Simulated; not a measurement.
# The band structure of F-CC-F chair bilayer

F-CC-F chair bilayer, with a = 2.598 Å in the plane. These bands were computed with PBE (a plane-wave cutoff of 420 eV and 24 × 24 × 1 k-points). Zero is the top of the valence band.

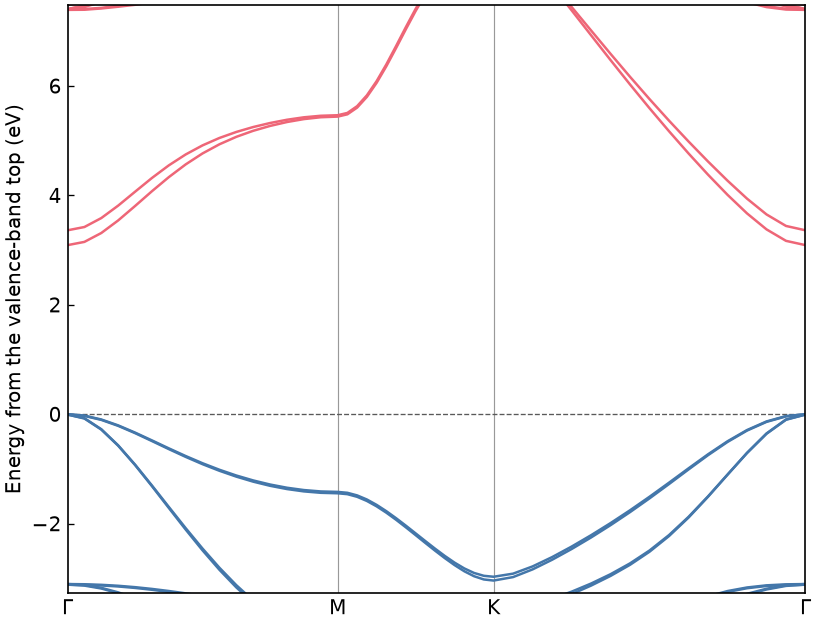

## Read from the plot

1. Where on the path does the valence band peak?
2. Where is the bottom of the conduction band?
3. Is the gap on this path direct, and how large is it?

## Answers

1. At Γ.
2. At Γ.
3. Direct, 3.09 eV.

Gaps from PBE tend to fall short of measured ones, often by a third or more.

Run time: 53 s on 2 threads of Intel Xeon at 2.50GHz (Skylake/Cascade Lake), shared host (SCF, bands and DOS, PBE-D3(BJ), CF, 8 atoms, k-mesh 24×24×1, cutoff 420 eV).
